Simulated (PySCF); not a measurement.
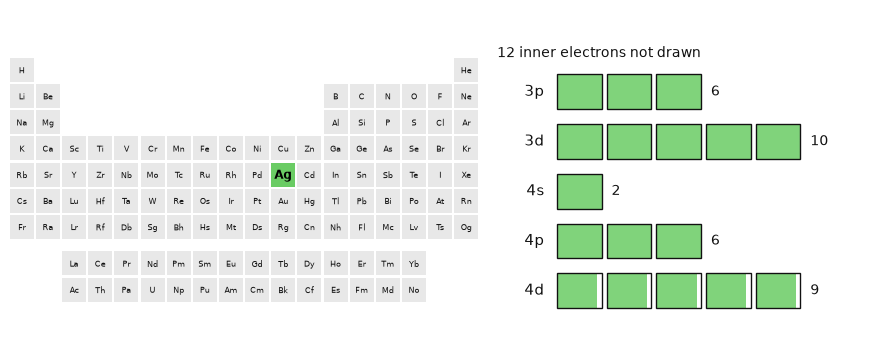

Fig. 1: Left, the place of silver in the periodic table; right, the outer shells of the nominal configuration: a box for each of the 2l + 1 orbitals, shaded by the share of the shell that is filled, with the electron count at the right.

Ag²⁺: atomic calculation

Ag²⁺, configuration 1s2 2s2 2p6 3s2 3p6 3d10 4s2 4p6 4d9, multiplicity 2. Computed at this level: unrestricted r2SCAN, aug-cc-pVDZ-PP with ECP28, scalar-relativistic core potential (PySCF).

## Log (extracts)
```
damping factor = 0
level_shift factor = 0
DIIS = <class 'pyscf.scf.diis.CDIIS'>
diis_start_cycle = 1
diis_space = 10
diis_damp = 0
SCF conv_tol = 1e-09
SCF conv_tol_grad = None
number electrons alpha = 9  beta = 8
XC functionals = R2SCAN
    J. W. Furness, A. D. Kaplan, J. Ning, J. P. Perdew, and J. Sun.,  J. Phys. Chem. Lett. 11, 8208-8215 (2020)
    J. W. Furness, A. D. Kaplan, J. Ning, J. P. Perdew, and J. Sun.,  J. Phys. Chem. Lett. 11, 9248-9248 (2020)
    J. W. Furness, A. D. Kaplan, J. Ning, J. P. Perdew, and J. Sun.,  J. Phys. Chem. Lett. 11, 8208-8215 (2020)
    J. W. Furness, A. D. Kaplan, J. Ning, J. P. Perdew, and J. Sun.,  J. Phys. Chem. Lett. 11, 9248-9248 (2020)
cycle= 1 E= -145.876555149331  delta_E= -0.00392  |g|= 0.0267  |ddm|= 0.179
cycle= 2 E= -145.876583603747  delta_E= -2.85e-05  |g|= 0.0255  |ddm|= 0.0542
cycle= 3 E= -145.876740464991  delta_E= -0.000157  |g|= 0.000714  |ddm|= 0.0284
cycle= 4 E= -145.876740703776  delta_E= -2.39e-07  |g|= 0.000126  |ddm|= 0.00122
cycle= 5 E= -145.876740721451  delta_E= -1.77e-08  |g|= 1.1e-05  |ddm|= 0.000435
cycle= 6 E= -145.876740721523  delta_E= -7.2e-11  |g|= 9.91e-07  |ddm|= 2.58e-05
converged SCF energy = -145.876740721523  <S^2> = 0.75160276  2S+1 = 2.0016021
```

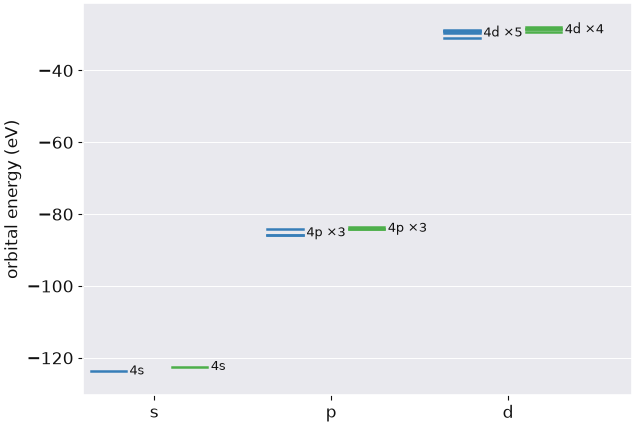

Fig. 2: Orbital energies of the mean field, from the top down to −123.7 eV, by angular momentum, α spin at the left of each column and β at the right; ×n counts the orbitals under one label. The highest filled orbital is 4d β at −28.0 eV, the lowest empty one d β at −27.5 eV.

## Input
```python
from pyscf import gto, scf, dft, mp, cc
mol = gto.M(atom="Ag 0 0 0", charge=2, spin=1, symmetry="D2h",
            basis="aug-cc-pVDZ-PP",
            ecp="aug-cc-pVDZ-PP")
mf = dft.UKS(mol, xc="R2SCAN")
mf.irrep_nelec = {'Ag': (3, 2), 'B1g': (1, 1), 'B2g': (1, 1), 'B3g': (1, 1), 'B1u': (1, 1), 'B2u': (1, 1), 'B3u': (1, 1)}
mf.kernel()
```

The script is an equivalent of what the driver set up; the driver started from orbitals of its own, so the log can be shorter than this script's would be, and it computed the properties (radii, ⟨L²⟩, response) afterwards. It held the occupations shell by shell, which the script's counts by irreducible representation don't always enforce.

## Summary

| quantity | value |
| --- | --- |
| outcome | converged |
| total energy (valence electrons, under a core potential) | −145.876741 hartree |
| ⟨S²⟩ | 0.752 |
| ⟨L²⟩ | 6.01 |
| SCF iterations | 6 |
| hardware | 1 CPU thread, shared host |
| CPU time | 0.77 s (integrals apart) |
